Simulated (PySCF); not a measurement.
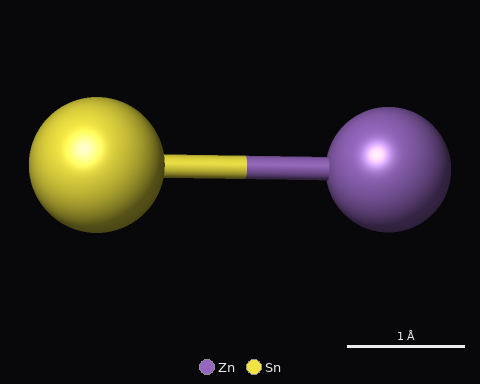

A diatomic species, drawn at its revPBE/3-21G (UKS) bond length. State: neutral, triplet. Singly occupied orbitals: π↑↑. Program: PySCF 2.14.0; non-relativistic.

Give the equilibrium distance, the harmonic wavenumber and the dissociation energy to ground-configuration atoms with CCSD(T)/3-21G (ROHF); CCSD/3-21G (ROHF); MP2/3-21G (ROHF); SCS-MP2/3-21G (ROHF); r2SCAN/3-21G (UKS); revPBE/3-21G (UKS).

The species is SnZn.

```
               level  r_e (Å)  ω_e (cm⁻¹)  D_e (eV)
CCSD(T)/3-21G (ROHF)    2.729         133      0.63
   CCSD/3-21G (ROHF)    2.751         128      0.58
    MP2/3-21G (ROHF)    2.708         130      0.62
SCS-MP2/3-21G (ROHF)    2.753         120      0.53
  r2SCAN/3-21G (UKS)    2.493         191      1.58
  revPBE/3-21G (UKS)    2.534         177      1.43
```
